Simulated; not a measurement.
Geometry relaxation, with input and output: CsPt₃ (part 1 of 2)

System: CsPt₃ (P1, 8 atoms in the cell).
Method: DFT PBE, scalar-relativistic, plane waves, PAW.

The structure was made by swapping elements on the sites of another compound; it need not be a known phase. The run did not end well. It belongs to a series of runs on one base structure; here: ReO3 type (Pm-3m, No. 221); cell x2, atoms moved at random (sigma 0.1 Å) and cell strained at random (1.5 %), then relaxed without symmetry. Figures and captions count atoms from 1; the log counts them from 0 in places.

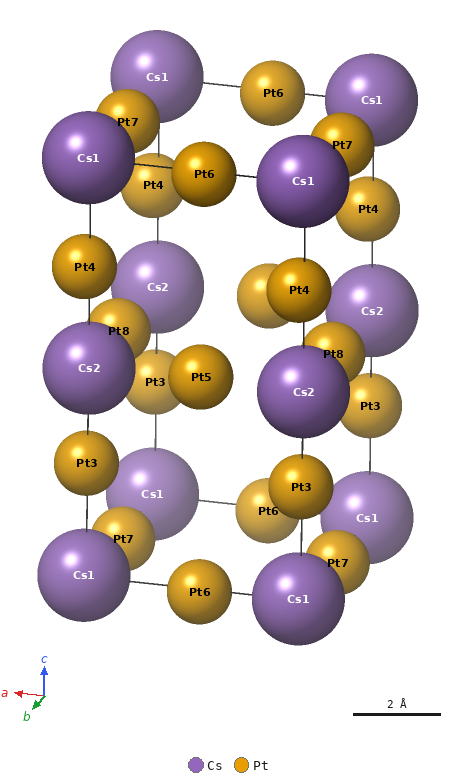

**Figure 1.** The structure as given in the input (spheres-only view of the cell of the calculation, seen at an oblique angle; atoms are numbered from 1 in the order of the input).

Input file
```yaml
crystal:
  lattice:
    - [-0.0277242595, 5.2090851284, 0.02055434]
    - [-0.0272831537, 0.02055434, 5.3246123762]
    - [10.4111179568, -0.055448519, -0.0545663073]
  atoms:
    - { symbol: Cs, position: [1.0107216001, 0.0024690276, 0.0031647012] }
    - { symbol: Cs, position: [-0.0020578536, 4.01922e-05, 0.4994534138] }
    - { symbol: Pt, position: [0.0109438481, -0.0181801186, 0.2676009302] }
    - { symbol: Pt, position: [0.0268878019, -0.0073182351, 0.7396944654] }
    - { symbol: Pt, position: [0.4700819234, 0.0225698895, 0.5123730164] }
    - { symbol: Pt, position: [0.4730839537, -0.0018364531, 0.9930709594] }
    - { symbol: Pt, position: [-0.0121792511, 0.5064612197, -0.0052150647] }
    - { symbol: Pt, position: [0.0225179776, 0.4957944779, 0.4898575782] }
basis:
  ecutwfc: 420
kpoints:
  mp_grid: { grid: [6, 6, 4] }
hamiltonian:
  xc: pbe
scf:
  occupations: { method: gaussian, width: 0.1 }
output:
  forces: true
  stress: true
  eigenvalues: true
relax:
  adjacent_minimum: "off"
  f_tol: 0.015
  max_steps: 120
  cell: { stress_tol: 0.15 }
```

Launched with:
```bash
dft run input.yaml --threads 1 --pin off --max-ram 2560MiB --backend cpu --events-out ev --progress --plain --runs-dir out
```

Output
```
Engine: dft, aarch64-unknown-linux-gnu
Pseudopotentials: kind: paw
Pseudopotential: Cs, paw, valence charge 9, recommended cutoff 420 eV (normal), Cs.paw
Pseudopotential: Pt, paw, valence charge 18, recommended cutoff 420 eV (normal), Pt.paw
Functional definition: PBE
  parameter kappa = 0.804
  parameter beta = 0.06672455060314922
  exchange = pbe_x(kappa = kappa, mu = beta*pi^2/3)
  correlation = pbe_c(beta = beta)
Crystal: 8 atoms, lattice volume = 288.746 Å³
Basis set: ecut = 420 eV, 5649 PW (Γ), exchange–correlation on 72×72×144 points (8 copies of the dense FFT grid, shifted against one another)
Bands: 76, of which v1, the nominal top of the filled ones, is band 63 counted from 1 (62 counted from 0)
Symmetry: 1 space group operations
Space group: P1 (ITA 1), of the structure as read, at distance tolerance 6.6e-5 Å
k-points: 76 of 144 (time reversal used)
Non-local potential: Cs, projectors of the file, l = 0: 3, l = 1: 2, l = 2: 2, l = 3: 2
Non-local potential: Pt, projectors of the file, l = 0: 3, l = 1: 2, l = 2: 2, l = 3: 1
PAW form: soft (Blöchl's): semilocal exchange-correlation on the pseudo side does not see the compensation charge
PAW one-centre angular grid: Cs, 194 points (default); XC on 64 Gauss nodes
PAW one-centre angular grid: Pt, 590 points (default); XC on 64 Gauss nodes
Initial density: superposition of atomic densities (neutral atoms: chi_scale 0, normalization atom), corrected by the library's trained network
Initial wavefunctions: pseudopotential atomic-orbital guess
Functional: x = pbe(κ = 0.804, μ = 0.2195149727645171), c = pbe(β = 0.06672455060314922)
SCF iter   1: F=—  HF=-86462.936403 eV  |F-HF|=—  |Δ(HF+E_count)|=         —  Δρ=5.54e-2  dr2=2.13e1  ethr=1.77e-3  ⟨swp⟩=7.2  Hψ=26618  notcnv=0  defer=90
preconditioner: auto → LDOS  [metal: Δε(μ)=0.001 eV  Ē_g=5.991 eV  σ=0.100 eV  W_gap=0.00  n_scr=56 (ndim 8)  ℏωp=18.8 eV  f_vac=0.234  D(μ)=15.63/eV (n_scr^D=150)  β→1.0]
SCF iter   2: F=—  HF=-86460.905550 eV  |F-HF|=—  |Δ(HF+E_count)|=    2.03e0  Δρ=3.58e-2  dr2=6.10e0  ethr=1.77e-3  ⟨swp⟩=3.9  Hψ=14600  notcnv=0  defer=492
SCF iter   3: F=—  HF=-86459.595070 eV  |F-HF|=—  |Δ(HF+E_count)|=    1.31e0  Δρ=2.03e-2  dr2=2.19e0  ethr=1.77e-3  ⟨swp⟩=3.0  Hψ=11723  notcnv=0  defer=495
SCF iter   4: F=—  HF=-86459.347403 eV  |F-HF|=—  |Δ(HF+E_count)|=   2.48e-1  Δρ=4.70e-3  dr2=5.56e-2  ethr=1.74e-3  ⟨swp⟩=2.1  Hψ=8061  notcnv=0  defer=497
SCF iter   5: F=—  HF=-86459.338177 eV  |F-HF|=—  |Δ(HF+E_count)|=   9.23e-3  Δρ=1.15e-3  dr2=3.72e-3  ethr=4.41e-5  ⟨swp⟩=2.0  Hψ=10000  notcnv=0  defer=497
SCF iter   6: F=—  HF=-86459.338245 eV  |F-HF|=—  |Δ(HF+E_count)|=   6.80e-5  Δρ=4.24e-4  dr2=7.25e-4  ethr=2.96e-6  ⟨swp⟩=2.0  Hψ=9312  notcnv=0  defer=497
SCF iter   7: F=—  HF=-86459.338180 eV  |F-HF|=—  |Δ(HF+E_count)|=   6.50e-5  Δρ=1.87e-4  dr2=1.62e-4  ethr=5.76e-7  ⟨swp⟩=2.1  Hψ=8082  notcnv=0  defer=497
SCF iter   8: F=—  HF=-86459.338169 eV  |F-HF|=—  |Δ(HF+E_count)|=   1.04e-5  Δρ=6.08e-5  dr2=1.73e-5  ethr=1.28e-7  ⟨swp⟩=2.0  Hψ=8002  notcnv=0  defer=497
SCF iter   9: F=—  HF=-86459.338441 eV  |F-HF|=—  |Δ(HF+E_count)|=   2.71e-4  Δρ=1.59e-5  dr2=1.30e-6  ethr=1.37e-8  ⟨swp⟩=2.0  Hψ=8324  notcnv=0  defer=497
SCF iter  10: F=—  HF=-86459.338440 eV  |F-HF|=—  |Δ(HF+E_count)|=   8.31e-8  Δρ=5.51e-6  dr2=1.52e-7  ethr=1.03e-9  ⟨swp⟩=2.0  Hψ=8115  notcnv=0  defer=497
SCF iter  11: F=-86459.338440 eV  HF=-86459.338440 eV  |F-HF|=1.70e-8  |Δ(HF+E_count)|=   2.05e-8  Δρ=2.04e-6  dr2=2.56e-8  ethr=7.94e-11  ⟨swp⟩=12.2  Hψ=27140  notcnv=0
SCF 1 converged in 11 iterations: F = -86459.338440 eV  dr2 = 2.56e-8
  greatest PAW one-centre occupation: 1.000 electrons in one spin orbital (limit 2), on the Pt atom at site 2 (counted from 0), in its partial waves of l = 0
relax step   1: F+E_penalty+E_count = -86459.33844044 eV  Δ(F+E_penalty+E_count) = +0.000e0 eV  max|allowed force component| = 1.778e0 eV/Å  Δτ_max = 0.0000 Å  P = +0.753 GPa  Ω = 288.746 Å³  (11 SCF iters, dr2 threshold 1.00e-7 eV, accepted)
Crystal: 8 atoms, lattice volume = 284.093 Å³
Basis set: ecut = 420 eV, 5581 PW (Γ), exchange–correlation on 72×72×144 points (8 copies of the dense FFT grid, shifted against one another)
Initial density: handed on by an earlier stage of this run
Initial wavefunctions: those handed on with the density
iter 1 solved again at ethr=4.20e-4 eV; its pass at ethr=3.10e-3 eV (dr2=5.29e-1 eV) is discarded
SCF iter   1: F=—  HF=-86460.451753 eV  |F-HF|=—  |Δ(HF+E_count)|=         —  Δρ=1.27e-2  dr2=5.33e-1  ethr=4.20e-4  ⟨swp⟩=1.9  Hψ=29799  notcnv=0
preconditioner: auto → LDOS  [metal: Δε(μ)=0.008 eV  Ē_g=5.988 eV  σ=0.100 eV  W_gap=0.05  n_scr=54 (ndim 8)  ℏωp=19.0 eV  f_vac=0.233  D(μ)=5.27/eV (n_scr^D=38)  β→1.0]
SCF iter   2: F=—  HF=-86460.488387 eV  |F-HF|=—  |Δ(HF+E_count)|=   3.66e-2  Δρ=9.41e-3  dr2=6.10e-1  ethr=4.20e-4  ⟨swp⟩=3.0  Hψ=11949  notcnv=0
SCF iter   3: F=—  HF=-86460.328188 eV  |F-HF|=—  |Δ(HF+E_count)|=   1.60e-1  Δρ=1.22e-3  dr2=4.02e-3  ethr=4.20e-4  ⟨swp⟩=2.1  Hψ=9574  notcnv=0
SCF iter   4: F=—  HF=-86460.327853 eV  |F-HF|=—  |Δ(HF+E_count)|=   3.35e-4  Δρ=4.45e-4  dr2=6.82e-4  ethr=3.19e-6  ⟨swp⟩=2.0  Hψ=10146  notcnv=0
SCF iter   5: F=—  HF=-86460.328111 eV  |F-HF|=—  |Δ(HF+E_count)|=   2.58e-4  Δρ=1.07e-4  dr2=3.96e-5  ethr=5.41e-7  ⟨swp⟩=2.0  Hψ=8583  notcnv=0
SCF iter   6: F=—  HF=-86460.328120 eV  |F-HF|=—  |Δ(HF+E_count)|=   9.08e-6  Δρ=3.66e-5  dr2=4.29e-6  ethr=3.14e-8  ⟨swp⟩=2.0  Hψ=8591  notcnv=0
SCF iter   7: F=-86460.328121 eV  HF=-86460.328121 eV  |F-HF|=5.29e-8  |Δ(HF+E_count)|=   9.28e-7  Δρ=1.06e-5  dr2=3.49e-7  ethr=6.35e-10  ⟨swp⟩=7.4  Hψ=23541  notcnv=0
SCF 2 converged in 7 iterations: F = -86460.328121 eV  dr2 = 3.49e-7
  greatest PAW one-centre occupation: 1.000 electrons in one spin orbital (limit 2), on the Pt atom at site 4 (counted from 0), in its partial waves of l = 0
relax step   2: F+E_penalty+E_count = -86460.32812063 eV  Δ(F+E_penalty+E_count) = -9.897e-1 eV  max|allowed force component| = 1.428e0 eV/Å  Δτ_max = 0.1946 Å  P = -0.275 GPa  Ω = 284.093 Å³  energy of the carried Pulay correction = +6.143e-4 eV  (7 SCF iters, dr2 threshold 8.00e-7 eV, accepted)
Crystal: 8 atoms, lattice volume = 279.433 Å³
Basis set: ecut = 420 eV, 5489 PW (Γ), exchange–correlation on 72×72×144 points (8 copies of the dense FFT grid, shifted against one another)
iter 1 solved again at ethr=3.86e-4 eV; its pass at ethr=3.10e-3 eV (dr2=4.86e-1 eV) is discarded
SCF iter   1: F=—  HF=-86461.434205 eV  |F-HF|=—  |Δ(HF+E_count)|=         —  Δρ=1.23e-2  dr2=4.91e-1  ethr=3.86e-4  ⟨swp⟩=2.1  Hψ=29304  notcnv=0
preconditioner: auto → LDOS  [metal: Δε(μ)=0.006 eV  Ē_g=7.023 eV  σ=0.100 eV  W_gap=0.03  n_scr=54 (ndim 8)  ℏωp=19.6 eV  f_vac=0.231  D(μ)=5.03/eV (n_scr^D=30)  β→1.0]
SCF iter   2: F=—  HF=-86461.455616 eV  |F-HF|=—  |Δ(HF+E_count)|=   2.14e-2  Δρ=8.60e-3  dr2=4.74e-1  ethr=3.86e-4  ⟨swp⟩=2.6  Hψ=11211  notcnv=0
SCF iter   3: F=—  HF=-86461.332152 eV  |F-HF|=—  |Δ(HF+E_count)|=   1.23e-1  Δρ=1.31e-3  dr2=6.16e-3  ethr=3.76e-4  ⟨swp⟩=2.0  Hψ=9533  notcnv=0
SCF iter   4: F=—  HF=-86461.331099 eV  |F-HF|=—  |Δ(HF+E_count)|=   1.05e-3  Δρ=4.81e-4  dr2=8.77e-4  ethr=4.89e-6  ⟨swp⟩=2.0  Hψ=10153  notcnv=0
SCF iter   5: F=—  HF=-86461.331030 eV  |F-HF|=—  |Δ(HF+E_count)|=   6.87e-5  Δρ=1.09e-4  dr2=4.96e-5  ethr=6.96e-7  ⟨swp⟩=2.1  Hψ=8439  notcnv=0
SCF iter   6: F=—  HF=-86461.331361 eV  |F-HF|=—  |Δ(HF+E_count)|=   3.30e-4  Δρ=4.58e-5  dr2=7.23e-6  ethr=3.94e-8  ⟨swp⟩=2.0  Hψ=8569  notcnv=0
SCF iter   7: F=-86461.331361 eV  HF=-86461.331361 eV  |F-HF|=3.26e-7  |Δ(HF+E_count)|=   7.59e-7  Δρ=1.28e-5  dr2=6.87e-7  ethr=6.35e-10  ⟨swp⟩=4.6  Hψ=25396  notcnv=0
SCF 3 converged in 7 iterations: F = -86461.331361 eV  dr2 = 6.87e-7
relax step   3: F+E_penalty+E_count = -86461.33136097 eV  Δ(F+E_penalty+E_count) = -1.003e0 eV  max|allowed force component| = 1.565e0 eV/Å  Δτ_max = 0.1931 Å  P = -0.560 GPa  Ω = 279.433 Å³  energy of the carried Pulay correction = +1.240e-3 eV  (7 SCF iters, dr2 threshold 8.00e-7 eV, accepted)
Crystal: 8 atoms, lattice volume = 272.969 Å³
Basis set: ecut = 420 eV, 5343 PW (Γ), exchange–correlation on 72×72×144 points (8 copies of the dense FFT grid, shifted against one another)
iter 1 solved again at ethr=1.03e-3 eV; its pass at ethr=3.10e-3 eV (dr2=1.30e0 eV) is discarded
SCF iter   1: F=—  HF=-86462.907515 eV  |F-HF|=—  |Δ(HF+E_count)|=         —  Δρ=1.83e-2  dr2=1.32e0  ethr=1.03e-3  ⟨swp⟩=1.8  Hψ=28694  notcnv=0
preconditioner: auto → LDOS  [metal: Δε(μ)=0.011 eV  Ē_g=7.126 eV  σ=0.100 eV  W_gap=0.06  n_scr=54 (ndim 8)  ℏωp=19.8 eV  f_vac=0.226  D(μ)=6.37/eV (n_scr^D=38)  β→1.0]
SCF iter   2: F=—  HF=-86462.881197 eV  |F-HF|=—  |Δ(HF+E_count)|=   2.63e-2  Δρ=1.15e-2  dr2=6.71e-1  ethr=1.03e-3  ⟨swp⟩=3.1  Hψ=11976  notcnv=0
SCF iter   3: F=—  HF=-86462.713069 eV  |F-HF|=—  |Δ(HF+E_count)|=   1.68e-1  Δρ=2.72e-3  dr2=4.26e-2  ethr=5.33e-4  ⟨swp⟩=2.0  Hψ=9612  notcnv=0  defer=70
SCF iter   4: F=—  HF=-86462.703424 eV  |F-HF|=—  |Δ(HF+E_count)|=   9.64e-3  Δρ=8.75e-4  dr2=3.52e-3  ethr=3.38e-5  ⟨swp⟩=2.0  Hψ=8846  notcnv=0  defer=70
SCF iter   5: F=—  HF=-86462.702975 eV  |F-HF|=—  |Δ(HF+E_count)|=   4.49e-4  Δρ=2.38e-4  dr2=3.70e-4  ethr=2.80e-6  ⟨swp⟩=2.0  Hψ=7887  notcnv=0  defer=70
SCF iter   6: F=—  HF=-86462.703305 eV  |F-HF|=—  |Δ(HF+E_count)|=   3.29e-4  Δρ=9.88e-5  dr2=3.33e-5  ethr=2.94e-7  ⟨swp⟩=2.3  Hψ=8774  notcnv=0  defer=70
SCF iter   7: F=—  HF=-86462.703306 eV  |F-HF|=—  |Δ(HF+E_count)|=   1.13e-6  Δρ=2.72e-5  dr2=3.19e-6  ethr=2.64e-8  ⟨swp⟩=2.0  Hψ=8203  notcnv=0  defer=70
SCF iter   8: F=-86462.703305 eV  HF=-86462.703306 eV  |F-HF|=9.58e-8  |Δ(HF+E_count)|=   1.86e-7  Δρ=8.52e-6  dr2=2.21e-7  ethr=6.35e-10  ⟨swp⟩=7.8  Hψ=25741  notcnv=0
SCF 4 converged in 8 iterations: F = -86462.703305 eV  dr2 = 2.21e-7
relax step   4: F+E_penalty+E_count = -86462.70330549 eV  Δ(F+E_penalty+E_count) = -1.372e0 eV  max|allowed force component| = 1.950e0 eV/Å  Δτ_max = 0.2000 Å  P = -0.035 GPa  Ω = 272.969 Å³  energy of the carried Pulay correction = +2.124e-3 eV  (8 SCF iters, dr2 threshold 8.00e-7 eV, accepted)
Crystal: 8 atoms, lattice volume = 266.341 Å³
Basis set: ecut = 420 eV, 5213 PW (Γ), exchange–correlation on 72×72×144 points (8 copies of the dense FFT grid, shifted against one another)
iter 1 solved again at ethr=1.14e-3 eV; its pass at ethr=3.10e-3 eV (dr2=1.43e0 eV) is discarded
SCF iter   1: F=—  HF=-86464.051043 eV  |F-HF|=—  |Δ(HF+E_count)|=         —  Δρ=1.81e-2  dr2=1.44e0  ethr=1.14e-3  ⟨swp⟩=2.1  Hψ=29998  notcnv=0
preconditioner: auto → LDOS  [metal: Δε(μ)=0.009 eV  Ē_g=7.293 eV  σ=0.100 eV  W_gap=0.05  n_scr=54 (ndim 8)  ℏωp=20.1 eV  f_vac=0.220  D(μ)=8.49/eV (n_scr^D=54)  β→1.0]
SCF iter   2: F=—  HF=-86463.988083 eV  |F-HF|=—  |Δ(HF+E_count)|=   6.30e-2  Δρ=1.06e-2  dr2=4.96e-1  ethr=1.14e-3  ⟨swp⟩=2.8  Hψ=9599  notcnv=0
SCF iter   3: F=—  HF=-86463.879147 eV  |F-HF|=—  |Δ(HF+E_count)|=   1.09e-1  Δρ=3.19e-3  dr2=8.04e-2  ethr=3.94e-4  ⟨swp⟩=2.0  Hψ=11042  notcnv=0  defer=313
SCF iter   4: F=—  HF=-86463.867138 eV  |F-HF|=—  |Δ(HF+E_count)|=   1.20e-2  Δρ=1.53e-3  dr2=1.41e-2  ethr=6.38e-5  ⟨swp⟩=2.1  Hψ=8515  notcnv=0  defer=313
SCF iter   5: F=—  HF=-86463.865949 eV  |F-HF|=—  |Δ(HF+E_count)|=   1.19e-3  Δρ=6.07e-4  dr2=2.33e-3  ethr=1.12e-5  ⟨swp⟩=2.3  Hψ=8119  notcnv=0  defer=313
SCF iter   6: F=—  HF=-86463.865836 eV  |F-HF|=—  |Δ(HF+E_count)|=   1.13e-4  Δρ=2.14e-4  dr2=1.85e-4  ethr=1.85e-6  ⟨swp⟩=2.4  Hψ=7838  notcnv=0  defer=313
SCF iter   7: F=—  HF=-86463.866139 eV  |F-HF|=—  |Δ(HF+E_count)|=   3.03e-4  Δρ=6.81e-5  dr2=1.85e-5  ethr=1.47e-7  ⟨swp⟩=2.0  Hψ=7961  notcnv=0  defer=313
SCF iter   8: F=—  HF=-86463.866140 eV  |F-HF|=—  |Δ(HF+E_count)|=   8.37e-7  Δρ=2.56e-5  dr2=2.49e-6  ethr=1.47e-8  ⟨swp⟩=2.0  Hψ=8121  notcnv=0  defer=313
SCF iter   9: F=-86463.866139 eV  HF=-86463.866140 eV  |F-HF|=2.15e-7  |Δ(HF+E_count)|=   6.65e-8  Δρ=7.87e-6  dr2=2.93e-7  ethr=6.35e-10  ⟨swp⟩=9.6  Hψ=26442  notcnv=0
SCF 5 converged in 9 iterations: F = -86463.866139 eV  dr2 = 2.93e-7
  greatest PAW one-centre occupation: 1.000 electrons in one spin orbital (limit 2), on the Pt atom at site 3 (counted from 0), in its partial waves of l = 0
relax step   5: F+E_penalty+E_count = -86463.86613939 eV  Δ(F+E_penalty+E_count) = -1.163e0 eV  max|allowed force component| = 2.457e0 eV/Å  Δτ_max = 0.1904 Å  P = +1.642 GPa  Ω = 266.341 Å³  energy of the carried Pulay correction = +3.053e-3 eV  (9 SCF iters, dr2 threshold 8.00e-7 eV, accepted)
Crystal: 8 atoms, lattice volume = 257.687 Å³
Basis set: ecut = 420 eV, 5031 PW (Γ), exchange–correlation on 72×72×144 points (8 copies of the dense FFT grid, shifted against one another)
iter 1 solved again at ethr=2.29e-3 eV; its pass at ethr=3.10e-3 eV (dr2=2.88e0 eV) is discarded
SCF iter   1: F=—  HF=-86465.707209 eV  |F-HF|=—  |Δ(HF+E_count)|=         —  Δρ=2.25e-2  dr2=2.93e0  ethr=2.29e-3  ⟨swp⟩=1.6  Hψ=25607  notcnv=0
preconditioner: auto → LDOS  [metal: Δε(μ)=0.002 eV  Ē_g=7.453 eV  σ=0.100 eV  W_gap=0.01  n_scr=54 (ndim 8)  ℏωp=20.4 eV  f_vac=0.210  D(μ)=9.90/eV (n_scr^D=72)  β→1.0]
SCF iter   2: F=—  HF=-86465.565173 eV  |F-HF|=—  |Δ(HF+E_count)|=   1.42e-1  Δρ=1.27e-2  dr2=6.20e-1  ethr=2.29e-3  ⟨swp⟩=2.3  Hψ=9218  notcnv=0
SCF iter   3: F=—  HF=-86465.434533 eV  |F-HF|=—  |Δ(HF+E_count)|=   1.31e-1  Δρ=4.45e-3  dr2=1.91e-1  ethr=4.92e-4  ⟨swp⟩=2.3  Hψ=10290  notcnv=0  defer=475
SCF iter   4: F=—  HF=-86465.412494 eV  |F-HF|=—  |Δ(HF+E_count)|=   2.20e-2  Δρ=2.45e-3  dr2=3.89e-2  ethr=1.52e-4  ⟨swp⟩=2.3  Hψ=7919  notcnv=0  defer=475
SCF iter   5: F=—  HF=-86465.409269 eV  |F-HF|=—  |Δ(HF+E_count)|=   3.23e-3  Δρ=9.96e-4  dr2=7.17e-3  ethr=3.09e-5  ⟨swp⟩=1.0  Hψ=5301  notcnv=0  defer=475
SCF iter   6: F=—  HF=-86465.408775 eV  |F-HF|=—  |Δ(HF+E_count)|=   4.93e-4  Δρ=3.95e-4  dr2=8.39e-4  ethr=5.69e-6  ⟨swp⟩=1.9  Hψ=6614  notcnv=0  defer=475
```

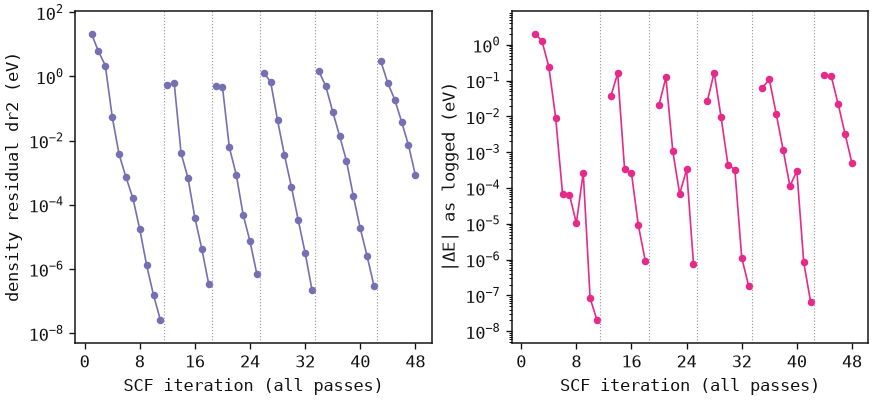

**Figure 2.** Convergence of the self-consistent field: density residual dr2 and size of the energy change against the SCF iteration. Dotted lines part the SCF passes that the log prints in full.

Time and hardware: the PBE cell relaxation behind this (8 atoms in its input) was stopped at its time limit after 20 min of wall time on one thread of Arm Neoverse V1, with a peak memory of 1.4 GiB. The host was shared, and the program was a development build.
